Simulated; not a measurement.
**The In2S2 monolayer between two gates**

Wanted: Fermi level and gate voltage of the In2S2 monolayer as it is charged.

Method: plane-wave DFT, PBE-D3(BJ), built-in PAW.

## 1. Set-up

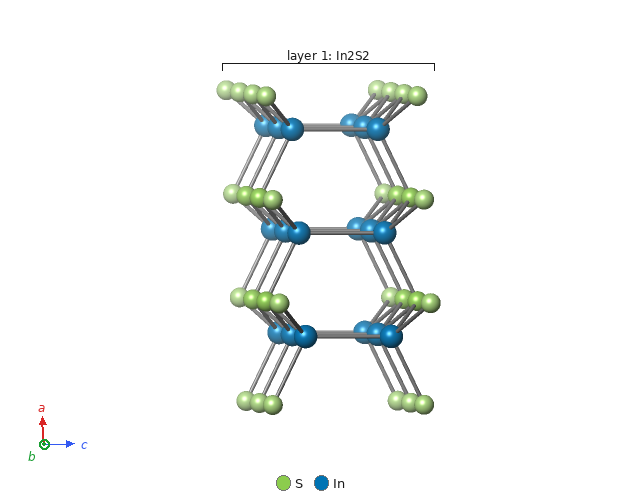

The starting structure, seen from the side, with the c axis across the page (sulfur green, indium blue). 2×2×1 cells are drawn. Some periodic images of atoms are drawn too.

The cell holds 4 atoms: 2 S and 2 In. Its edges and angles: a = 3.900 Å, b = 3.900 Å, c = 41.013 Å, α = 90.0°, β = 90.0°, γ = 120.0°. Vacuum lies along c.

## 2. Relaxation

s

The starting cell is a guess, so the in-plane lattice and the atoms are relaxed first, with the slab cut off from its images along the normal.

Contents of input.yaml:

```yaml
crystal:
  lattice:
    - [3.9, 0.0, 0.0]
    - [-1.95, 3.3774990748, 0.0]
    - [0.0, 0.0, 41.0125560965]
  atoms:
    - { symbol: S, position: [0.3333333333, 0.6666666667, 0.4388899818] }
    - { symbol: In, position: [0.0, 0.0, 0.465376457] }
    - { symbol: In, position: [0.0, 0.0, 0.534623543] }
    - { symbol: S, position: [0.3333333333, 0.6666666667, 0.5611100182] }
  periodic: [true, true, false]
kpoints:
  mp_grid: { grid: [12, 12, 1] }
hamiltonian:
  xc: pbe
  dispersion: d3bj
scf:
  occupations: { method: fermi_dirac, width: 0.05 }
  convergence: { dr2_threshold: 1.0e-09 }
relax:
  f_tol: 0.004
  max_steps: 90
  cell: {}
output:
  write_potential: true
  write_density: true
  volumetric_format: npy
```

Started as:

```
dft run input.yaml --threads 4 --pin off --max-ram 8192MiB --backend cpu --events-out ev --progress --plain --runs-dir out
```

Numbers of over 12 decimals in the logs are rounded to 6 here.

The program printed:

```text
Warning: relax.cell: scf.convergence.dr2_threshold = 1e-9 eV is looser than the 1.77480525013e-10 eV advised for a relaxation that steers and ends on the stress (1e-10 eV for each atom of the cell: 4, times the square of relax.cell.stress_2d_tol = 0.05 N/m over 15.0 Å (the atoms' height at the walk's start and 5 Å past either face), 3.331e-2 GPa, over a crystal's default 0.05). What an SCF threshold leaves in a stress goes as its square root, and in the free energy as the threshold itself, and one threshold admits the most on a small cell: [figures from the program's tests cut] Set scf.convergence.dr2_threshold to 1.77480525013e-10 eV or tighter. [rest of the remark cut]
Engine: dft, x86_64-unknown-linux-gnu
Pseudopotentials: kind: paw
Pseudopotential: S, paw, valence charge 6, recommended cutoff 420 eV (normal), S.paw
Pseudopotential: In, paw, valence charge 13, recommended cutoff 420 eV (normal), In.paw
Functional definition: PBE
  parameter kappa = 0.804
  parameter beta = 0.066725
  exchange = pbe_x(kappa = kappa, mu = beta*pi^2/3)
  correlation = pbe_c(beta = beta)
Crystal: 4 atoms, lattice volume = 540.227 Å³
Basis set: ecut = 420 eV, 10709 PW (Γ), exchange–correlation on 54×54×576 points (8 copies of the dense FFT grid, shifted against one another)
Bands: 23, of which v1, the nominal top of the filled ones, is band 19 counted from 1 (18 counted from 0)
Symmetry: 12 space group operations
Space group: P-6m2 (ITA 187), of the structure as read, at distance tolerance 8.1e-5 Å
k-points: 19 of 144 (time reversal used)
Non-local potential: S, projectors of the file, l = 0: 2, l = 1: 2, l = 2: 2
Non-local potential: In, projectors of the file, l = 0: 2, l = 1: 2, l = 2: 2, l = 3: 2
PAW form: soft (Blöchl's): semilocal exchange-correlation on the pseudo side does not see the compensation charge
PAW one-centre angular grid: S, 110 points (default); XC on 64 Gauss nodes
PAW one-centre angular grid: In, 590 points (default); XC on 64 Gauss nodes
Initial density: superposition of atomic densities (neutral atoms: chi_scale 0, normalization atom), corrected by the library's trained network
Initial wavefunctions: pseudopotential atomic-orbital guess
Functional: x = pbe(κ = 0.804, μ = 0.219515), c = pbe(β = 0.066725)
SCF iter   1: F=—  HF=-13002.707054 eV  |F-HF|=—  |Δ(HF+E_count)|=         —  Δρ=9.43e-4  dr2=9.23e-3  ethr=1.77e-3  ⟨swp⟩=12.5  Hψ=3259  notcnv=0
preconditioner: auto → Resta (q_TF=auto, 1.753 Å⁻¹)  ε∞=1.5  [insulator: Δε(μ)=1.500 eV  Ē_g=13.478 eV  σ=0.050 eV  W_gap=1.00  n_scr=22 (ndim 8)  ℏωp=9.8 eV  f_vac=0.783  D(μ)=0.00/eV (n_scr^D=0)  ε∞_Penn≈1.5  vacuum switching on, ρ_ref=1.3e-2 e/Å³]
SCF iter   2: F=—  HF=-13002.707086 eV  |F-HF|=—  |Δ(HF+E_count)|=   3.20e-5  Δρ=3.34e-4  dr2=2.54e-3  ethr=2.43e-5  ⟨swp⟩=3.6  Hψ=1378  notcnv=0
SCF iter   3: F=—  HF=-13002.706995 eV  |F-HF|=—  |Δ(HF+E_count)|=   9.12e-5  Δρ=1.98e-4  dr2=3.21e-4  ethr=6.69e-6  ⟨swp⟩=3.4  Hψ=860  notcnv=0
SCF iter   4: F=—  HF=-13002.707364 eV  |F-HF|=—  |Δ(HF+E_count)|=   3.69e-4  Δρ=7.58e-5  dr2=3.90e-5  ethr=8.45e-7  ⟨swp⟩=3.3  Hψ=918  notcnv=0
SCF iter   5: F=—  HF=-13002.707457 eV  |F-HF|=—  |Δ(HF+E_count)|=   9.27e-5  Δρ=1.89e-5  dr2=2.24e-6  ethr=1.03e-7  ⟨swp⟩=2.7  Hψ=726  notcnv=0
SCF iter   6: F=—  HF=-13002.707542 eV  |F-HF|=—  |Δ(HF+E_count)|=   8.53e-5  Δρ=3.90e-6  dr2=7.07e-8  ethr=5.89e-9  ⟨swp⟩=3.2  Hψ=920  notcnv=0
SCF iter   7: F=—  HF=-13002.707542 eV  |F-HF|=—  |Δ(HF+E_count)|=   1.32e-7  Δρ=5.19e-7  dr2=1.53e-9  ethr=1.86e-10  ⟨swp⟩=3.1  Hψ=969  notcnv=0
SCF iter   8: F=-13002.707542 eV  HF=-13002.707542 eV  |F-HF|=7.39e-10  |Δ(HF+E_count)|=   6.73e-9  Δρ=1.50e-7  dr2=1.43e-10  ethr=2.63e-12  ⟨swp⟩=11.8  Hψ=3707  notcnv=0
SCF 1 converged in 8 iterations: F = -13002.707542 eV  dr2 = 1.43e-10
  greatest PAW one-centre occupation: 0.982 electrons in one spin orbital (limit 2), on the In atom at site 2 (counted from 0), in its partial waves of l = 2
relax step   1: F+E_penalty+E_count = -13002.70754221 eV  Δ(F+E_penalty+E_count) = +0.000e0 eV  max|allowed force component| = 7.863e-1 eV/Å  Δτ_max = 0.0000 Å  P = +1.426 N/m  Ω = 540.227 Å³  fix = [c, alpha, beta]  reactions: c +0.000 N/m  (8 SCF iters, accepted)
Crystal: 4 atoms, lattice volume = 532.849 Å³
Basis set: ecut = 420 eV, 10517 PW (Γ), exchange–correlation on 54×54×576 points (8 copies of the dense FFT grid, shifted against one another)
Initial density: handed on by an earlier stage of this run
Initial wavefunctions: those handed on with the density
iter 1 solved again at ethr=1.54e-4 eV; its pass at ethr=3.10e-3 eV (dr2=5.84e-2 eV) is discarded
SCF iter   1: F=—  HF=-13002.737918 eV  |F-HF|=—  |Δ(HF+E_count)|=         —  Δρ=2.50e-3  dr2=5.86e-2  ethr=1.54e-4  ⟨swp⟩=2.3  Hψ=3640  notcnv=0
preconditioner: auto → Resta (q_TF=auto, 1.757 Å⁻¹)  ε∞=1.6  [insulator: Δε(μ)=1.997 eV  Ē_g=13.333 eV  σ=0.050 eV  W_gap=1.00  n_scr=22 (ndim 8)  ℏωp=9.9 eV  f_vac=0.781  D(μ)=0.00/eV (n_scr^D=0)  ε∞_Penn≈1.6  vacuum switching on, ρ_ref=1.3e-2 e/Å³]
SCF iter   2: F=—  HF=-13002.725555 eV  |F-HF|=—  |Δ(HF+E_count)|=   1.24e-2  Δρ=1.54e-3  dr2=2.23e-2  ethr=1.54e-4  ⟨swp⟩=3.8  Hψ=977  notcnv=0
SCF iter   3: F=—  HF=-13002.721794 eV  |F-HF|=—  |Δ(HF+E_count)|=   3.76e-3  Δρ=6.71e-4  dr2=4.97e-3  ethr=5.87e-5  ⟨swp⟩=3.9  Hψ=1032  notcnv=0
SCF iter   4: F=—  HF=-13002.720957 eV  |F-HF|=—  |Δ(HF+E_count)|=   8.37e-4  Δρ=3.20e-4  dr2=8.82e-4  ethr=1.31e-5  ⟨swp⟩=2.3  Hψ=723  notcnv=0
SCF iter   5: F=—  HF=-13002.720820 eV  |F-HF|=—  |Δ(HF+E_count)|=   1.37e-4  Δρ=7.18e-5  dr2=3.33e-5  ethr=2.32e-6  ⟨swp⟩=2.7  Hψ=802  notcnv=0
SCF iter   6: F=—  HF=-13002.720839 eV  |F-HF|=—  |Δ(HF+E_count)|=   1.87e-5  Δρ=9.19e-6  dr2=8.18e-7  ethr=8.77e-8  ⟨swp⟩=2.7  Hψ=901  notcnv=0
SCF iter   7: F=—  HF=-13002.720916 eV  |F-HF|=—  |Δ(HF+E_count)|=   7.74e-5  Δρ=2.30e-6  dr2=3.33e-8  ethr=2.15e-9  ⟨swp⟩=3.1  Hψ=991  notcnv=0
SCF iter   8: F=—  HF=-13002.720916 eV  |F-HF|=—  |Δ(HF+E_count)|=   2.63e-8  Δρ=5.40e-7  dr2=1.58e-9  ethr=8.76e-11  ⟨swp⟩=3.2  Hψ=1051  notcnv=0
SCF iter   9: F=-13002.720916 eV  HF=-13002.720916 eV  |F-HF|=6.91e-11  |Δ(HF+E_count)|=  2.00e-10  Δρ=1.33e-7  dr2=7.67e-11  ethr=2.63e-12  ⟨swp⟩=10.4  Hψ=3507  notcnv=0
SCF 2 converged in 9 iterations: F = -13002.720916 eV  dr2 = 7.67e-11
relax step   2: F+E_penalty+E_count = -13002.72091612 eV  Δ(F+E_penalty+E_count) = -1.337e-2 eV  max|allowed force component| = 9.980e-1 eV/Å  Δτ_max = 0.0795 Å  P = -0.833 N/m  Ω = 532.849 Å³  energy of the carried Pulay correction = +3.032e-4 eV  fix = [c, alpha, beta]  reactions: c +0.000 N/m  (9 SCF iters, accepted)
Crystal: 4 atoms, lattice volume = 534.077 Å³
Basis set: ecut = 420 eV, 10553 PW (Γ), exchange–correlation on 54×54×576 points (8 copies of the dense FFT grid, shifted against one another)
iter 1 solved again at ethr=2.42e-5 eV; its pass at ethr=3.10e-3 eV (dr2=9.21e-3 eV) is discarded
SCF iter   1: F=—  HF=-13002.774820 eV  |F-HF|=—  |Δ(HF+E_count)|=         —  Δρ=1.82e-3  dr2=9.20e-3  ethr=2.42e-5  ⟨swp⟩=3.2  Hψ=3651  notcnv=0
preconditioner: auto → Resta (q_TF=auto, 1.756 Å⁻¹)  ε∞=1.5  [insulator: Δε(μ)=1.851 eV  Ē_g=13.367 eV  σ=0.050 eV  W_gap=1.00  n_scr=22 (ndim 8)  ℏωp=9.9 eV  f_vac=0.780  D(μ)=0.00/eV (n_scr^D=0)  ε∞_Penn≈1.5  vacuum switching on, ρ_ref=1.3e-2 e/Å³]
SCF iter   2: F=—  HF=-13002.772281 eV  |F-HF|=—  |Δ(HF+E_count)|=   2.54e-3  Δρ=7.92e-4  dr2=1.83e-3  ethr=2.42e-5  ⟨swp⟩=2.6  Hψ=809  notcnv=0
SCF iter   3: F=—  HF=-13002.772170 eV  |F-HF|=—  |Δ(HF+E_count)|=   1.11e-4  Δρ=2.03e-4  dr2=7.55e-4  ethr=4.82e-6  ⟨swp⟩=3.1  Hψ=908  notcnv=0
SCF iter   4: F=—  HF=-13002.772050 eV  |F-HF|=—  |Δ(HF+E_count)|=   1.20e-4  Δρ=8.40e-5  dr2=9.70e-5  ethr=1.99e-6  ⟨swp⟩=3.0  Hψ=786  notcnv=0
SCF iter   5: F=—  HF=-13002.771983 eV  |F-HF|=—  |Δ(HF+E_count)|=   6.76e-5  Δρ=2.76e-5  dr2=4.61e-6  ethr=2.55e-7  ⟨swp⟩=3.1  Hψ=852  notcnv=0
SCF iter   6: F=—  HF=-13002.771986 eV  |F-HF|=—  |Δ(HF+E_count)|=   3.72e-6  Δρ=5.79e-6  dr2=1.84e-7  ethr=1.21e-8  ⟨swp⟩=3.0  Hψ=941  notcnv=0
SCF iter   7: F=—  HF=-13002.772065 eV  |F-HF|=—  |Δ(HF+E_count)|=   7.85e-5  Δρ=1.39e-6  dr2=9.20e-9  ethr=4.85e-10  ⟨swp⟩=3.2  Hψ=1030  notcnv=0
SCF iter   8: F=-13002.772065 eV  HF=-13002.772065 eV  |F-HF|=2.76e-10  |Δ(HF+E_count)|=   1.33e-8  Δρ=3.16e-7  dr2=6.58e-10  ethr=2.63e-12  ⟨swp⟩=11.7  Hψ=3865  notcnv=0
SCF 3 converged in 8 iterations: F = -13002.772065 eV  dr2 = 6.58e-10
relax step   3: F+E_penalty+E_count = -13002.77206478 eV  Δ(F+E_penalty+E_count) = -5.115e-2 eV  max|allowed force component| = 4.959e-2 eV/Å  Δτ_max = 0.0644 Å  P = -0.091 N/m  Ω = 534.077 Å³  energy of the carried Pulay correction = +2.525e-4 eV  fix = [c, alpha, beta]  reactions: c +0.000 N/m  (8 SCF iters, accepted)
[...]
relax step   4: F+E_penalty+E_count = -13002.77244057 eV  Δ(F+E_penalty+E_count) = -3.758e-4 eV  max|allowed force component| = 8.962e-3 eV/Å  Δτ_max = 0.0046 Å  P = -0.046 N/m  Ω = 533.535 Å³  energy of the carried Pulay correction = +2.748e-4 eV  fix = [c, alpha, beta]  reactions: c +0.000 N/m  (7 SCF iters, accepted)
[...]
relax step   5: F+E_penalty+E_count = -13002.77248822 eV  Δ(F+E_penalty+E_count) = -4.764e-5 eV  max|allowed force component| = 2.281e-3 eV/Å  Δτ_max = 0.0012 Å  P = -0.014 N/m  Ω = 533.087 Å³  energy of the carried Pulay correction = +2.934e-4 eV  fix = [c, alpha, beta]  reactions: c +0.000 N/m  (6 SCF iters, accepted)
Initial wavefunctions: pseudopotential atomic-orbital guess (no wavefunctions were taken with the density)
iter 1 solved again at ethr=1.62e-7 eV; its pass at ethr=3.10e-3 eV (dr2=6.17e-5 eV) is discarded
SCF iter   1: F=—  HF=-13002.772172 eV  |F-HF|=—  |Δ(HF+E_count)|=         —  Δρ=8.86e-6  dr2=7.24e-8  ethr=1.62e-7  ⟨swp⟩=5.2  Hψ=5357  notcnv=0
SCF iter   2: F=—  HF=-13002.772210 eV  |F-HF|=—  |Δ(HF+E_count)|=   3.78e-5  Δρ=4.12e-6  dr2=1.51e-8  ethr=1.91e-10  ⟨swp⟩=4.2  Hψ=1441  notcnv=0
SCF iter   3: F=—  HF=-13002.772210 eV  |F-HF|=—  |Δ(HF+E_count)|=   2.04e-8  Δρ=7.44e-7  dr2=1.34e-9  ethr=3.97e-11  ⟨swp⟩=2.3  Hψ=854  notcnv=0
SCF iter   4: F=—  HF=-13002.772210 eV  |F-HF|=—  |Δ(HF+E_count)|=  6.78e-10  Δρ=2.45e-7  dr2=1.27e-9  ethr=2.63e-12  ⟨swp⟩=17.1  Hψ=4138  notcnv=0
SCF iter   5: F=-13002.772210 eV  HF=-13002.772210 eV  |F-HF|=4.91e-11  |Δ(HF+E_count)|=  2.09e-10  Δρ=7.18e-8  dr2=4.05e-11  ethr=2.63e-12  ⟨swp⟩=7.1  Hψ=2927  notcnv=0
SCF 6 converged in 5 iterations: F = -13002.772210 eV  dr2 = 4.05e-11
relax step   6: F+E_penalty+E_count = -13002.77221025 eV  Δ(F+E_penalty+E_count) = +2.780e-4 eV  max|allowed force component| = 2.217e-3 eV/Å  Δτ_max = 0.0000 Å  P = -0.015 N/m  Ω = 533.087 Å³  fix = [c, alpha, beta]  reactions: c +0.000 N/m  stress off target by 1.52e-2 N/m on what of the cell is left free  SCF on the basis re-selected at this cell (its energy is not comparable with the rows above)  (5 SCF iters)
basis re-selected at this cell: Δ(F+E_penalty+E_count) = +2.780e-4 eV, ΔP = -0.001 N/m vs the last step (what re-selecting the basis moved, of the pressure what is left beyond the Pulay correction that the steps carried, after the strain that the cell walked since its last selection, with what the two solves' SCF thresholds leave and, on support functions, any second-order correction that the steps lacked; it is no m [...]
WARN: The output density's exchange-correlation potential varies sharply where the density is thin. Do not read a vacuum level from v_tot or v_xc, or from such a field of the output density. On a cell that repeats whose density bears no net charge and no dipole along the vacuum's axis use v_es (v_loc + v_h of the components); under efield.dipole_correction with no amplitude use v_es + v_field, which holds any externa [...]
SCF converged after 5 iterations
Free energy (F): -13002.772210 eV
Harris-Foulkes:  -13002.772210 eV  (|F-HF|=4.91e-11)
Internal energy: -13002.772210 eV  (E = F + TS)
E sigma→0 (E₀):  -13002.772210 eV
Fermi energy:    -5.396350 eV
--- Per-component energies (eV) ---
  E_band       = -596.391179
  E_kinetic    = 697.959762
  E_local      = -83530.250327  (includes V_loc(G=0)·N_el)
  E_nonlocal   = 792.337431
  E_hartree    = 41216.989483
  E_xc         = -623.436005
  E_vxc        = -371.624733  (∫ρ·V_xc dr)
  E_paw        = -9511.870154  (= ΣΔE_a)
  E_vpaw       = -618.791507  (= ΣTr[D̂ρ^β])
  E_aug_tail   = 0.000055  (compensation charges beyond the density's cutoff)
  E_ewald      = 37956.336808
  E_disp       = -0.839262  (pairwise vdW)
  E_smearing   = -0.000000  (= −TS)
  E_closure    = 0.000000  (closes the sum)
  Σ components = -13002.772210   (vs F -13002.772210, Δ=0.00e0)
--- Forces (eV/Å), atoms counted from 1 ---
  atom   1  S     -0.00000000    -0.00000000     0.00082495
  atom   2  In     0.00000000     0.00000000    -0.00221665
  atom   3  In     0.00000000     0.00000000     0.00221665
  atom   4  S     -0.00000000    -0.00000000    -0.00082495
  max |Σ_I F_I| component: 8.33e-17 eV/Å
--- 2D stress c σ (N/m, compression-positive) ---
       -0.015210       0.000000       0.000000
        0.000000      -0.015210       0.000000
        0.000000       0.000000       0.000000
  P = ½ c Tr σ = -0.0152 N/m
--- Band table (eV; the first three rows and the last of 19) ---
  k-point 0: bands = [... 15 lower, -7.1219, -7.0604, -7.0604, -6.4957, -4.5505, -3.1145, -0.7848, -0.7848]
  k-point 1: bands = [... 15 lower, -7.4063, -7.2016, -7.1315, -6.4496, -4.2351, -2.7767, -1.2219, -0.7207]
  k-point 2: bands = [... 15 lower, -7.9841, -7.4077, -7.3159, -6.4106, -3.7018, -2.4529, -1.6399, -0.6926]
  k-point 18: bands = [... 15 lower, -9.3541, -8.1910, -7.7818, -7.2973, -3.6789, -2.8683, -2.1426, -1.0973]
--- Relaxed structure (5 steps of the walk, 5 accepted, 1 SCFs on fresh bases) ---
  F+E_penalty+E_count = -13002.77221025 eV   max|allowed force component| = 2.217e-3 eV/Å   (the final SCF, on the basis selected at the relaxed cell)
  cell:  # Å, volume = 533.0866 Å³
    - [3.874139, 0, 0.0]
    - [-1.937069, 3.355103, 0.0]
    - [0.0, 0.0, 41.0125560965]
  atoms:
    - { symbol: S, position: [0.333333, 0.666667, 0.436757] }
    - { symbol: In, position: [0, -3.700743415524895e-17, 0.465884] }
    - { symbol: In, position: [0, -3.700743415524895e-17, 0.534116] }
    - { symbol: S, position: [0.333333, 0.666667, 0.563243] }
```

Run time: 30 s. Hardware: 4 threads of Intel Xeon Platinum 8488C (Sapphire Rapids), shared host; peak memory 0.91 GiB; 1.9 min of CPU time.

Step by step:

| step | energy less that of the first step (eV) | largest force component (eV/Å) | volume (Å³) |
| --- | --- | --- | --- |
| 1 | 0.0000 | 0.7863 | 540.23 |
| 2 | -0.0134 | 0.9980 | 532.85 |
| 3 | -0.0645 | 0.0496 | 534.08 |
| 4 | -0.0649 | 0.0090 | 533.54 |
| 5 | -0.0649 | 0.0023 | 533.09 |
| 6* | -0.0647 | 0.0022 | 533.09 |

Relaxation steps marked * repeat the geometry before them on a plane-wave basis chosen anew for their cell, so energy and pressure can jump there.

The run keeps the 12 symmetry operations that it works with, so distortions that break them were not tested.

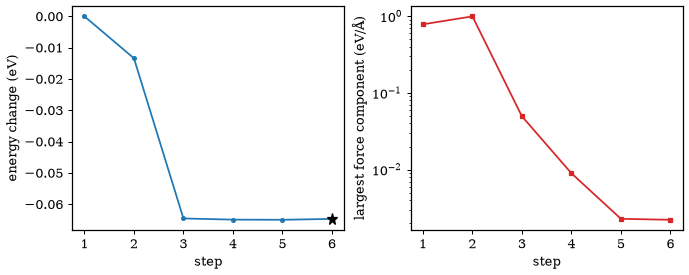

Energy and largest force along the relaxation. Stars mark steps on a basis chosen anew.

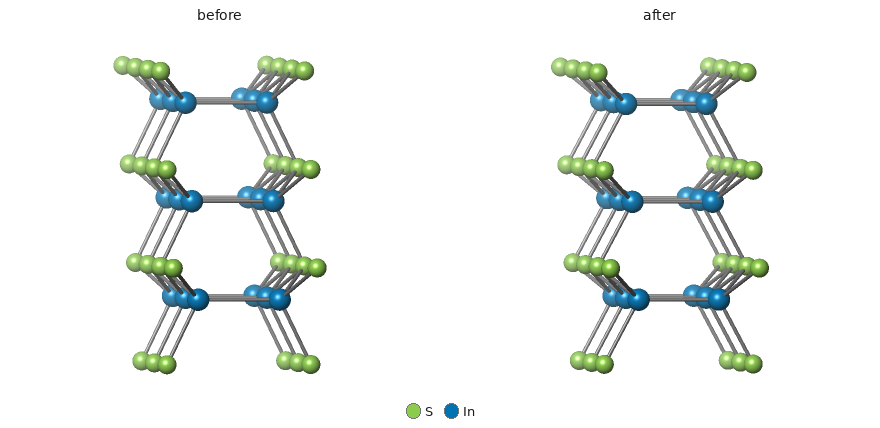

Before and after, at one scale.

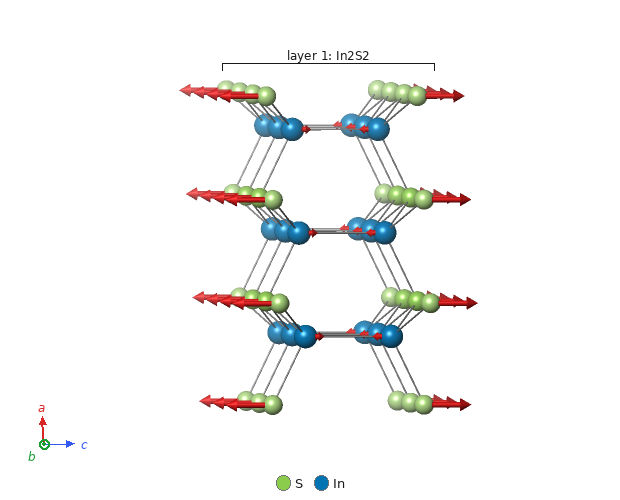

Displacements in the relaxation, exaggerated, measured against the changing cell; the longest in the cell stands for 0.09 Å. 2×2×1 cells are drawn. Some periodic images of atoms are drawn too.

| cell as run | before | after | change |
| --- | --- | --- | --- |
| a (Å) | 3.900 | 3.874 | -0.7 % |
| b (Å) | 3.900 | 3.874 | -0.7 % |

The atoms that moved most (Å, along periodic axes as changes of fractional coordinates times the final cell, across vacuum about the mean position):

| atom | dx | dy | dz | length |
| --- | --- | --- | --- | --- |
| S1 | 0.000 | 0.000 | -0.087 | 0.087 |
| S4 | 0.000 | 0.000 | 0.087 | 0.087 |
| In2 | 0.000 | 0.000 | 0.021 | 0.021 |
| In3 | 0.000 | 0.000 | -0.021 | 0.021 |

Final coordinates:

```xyz
4
Lattice="3.8741 0.0000 0.0000 -1.9371 3.3551 0.0000 0.0000 0.0000 41.0126" Properties=species:S:1:pos:R:3
S     0.0000    2.2367   17.9125
In    0.0000    0.0000   19.1071
In    0.0000    0.0000   21.9055
S     0.0000    2.2367   23.1001
```

Numbers from this step:

```
gap on the k-mesh : 1.860 eV
```

The lattice constant a goes from 3.900 to 3.874 Å.

[end of part 1 of 3]

[Logs are printed without paths, hosts, clocks, repeated set-up lines and the standing remarks that a program may print on its own settings, such as how far it seeks lower states.]

[Hosts, paths, dates, database ids (printed as entryN), source tags and the programs' standing remarks are cut or masked in the printed files.]

[Maps of the electrostatic potential energy from the program leave out the sawtooth potential of an applied field or a dipole correction, so their vacuum need not be flat; planar profiles and work functions include it.]
